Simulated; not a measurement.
# Is the response still linear at 0.3 V/Å? honeycomb BAs 4 layers, AA'

The dipole of a slab grows in proportion to a weak field along its normal. Does the weak-field slope carry to a strong field?

Set-up. Plane waves with PAW datasets (the program's set soft_1), PBE-D3(BJ); atoms held at their relaxed places, 18 Å of vacuum, dipole correction, cell area 9.84 Å², 18×18 k-points, smearing 0.02585 eV. Without field the slab has a gap of 0.65 eV.

| run | field (V/Å) | dipole (e·Å) |
| --- | --- | --- |
| run 1 | −0.10 | −0.07021 |
| run 2 | 0.00 | 0.00000 |
| run 3 | 0.10 | 0.07021 |
| run 4 | 0.30 | ? |

**Question.** What value belongs in the row marked “?”, and how far can the other rows tell?

A least-squares line through the 3 rows shown has slope 0.702100 and intercept 0.000000; no row lies more than 0.00001 e·Å off it. A perfect conductor with that slope would be 180.95 × 0.70210 / 9.84 = 12.91 Å thick. At 0.30 it gives 0.702100 × 0.30 + 0.000000 = 0.21063 e·Å, beyond the rows fitted. Rounding and scatter of the rows alone allow about ±0.00001 e·Å there.

The run itself gives 0.21247 e·Å: a miss of +0.00184 e·Å. That is under 1 % of the induced dipole, so the response is still linear.

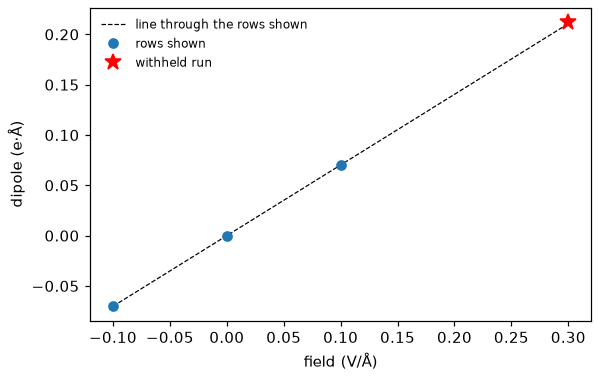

The fit and the withheld run.

Caveats: Ions are held, so this is the electronic response. Of the series that stay linear within 1 %, this collection keeps about one in seven, and it keeps all that bend.

Measured cost of this study's runs, whether or not they are used above (PBE-D3(BJ), BAs, 8 atoms, cutoff 420 eV), all on 2 threads of Arm Neoverse V1, shared host:

| run | k-mesh | runs | wall time |
| --- | --- | --- | --- |
| cell relaxation | 12×12×1 | 1 | 3.7 min |
| SCF, bands and DOS | 18×18×1 | 1 | 48 s |
| SCF and bands | 18×18×1 | 4 | 46 to 48 s each |
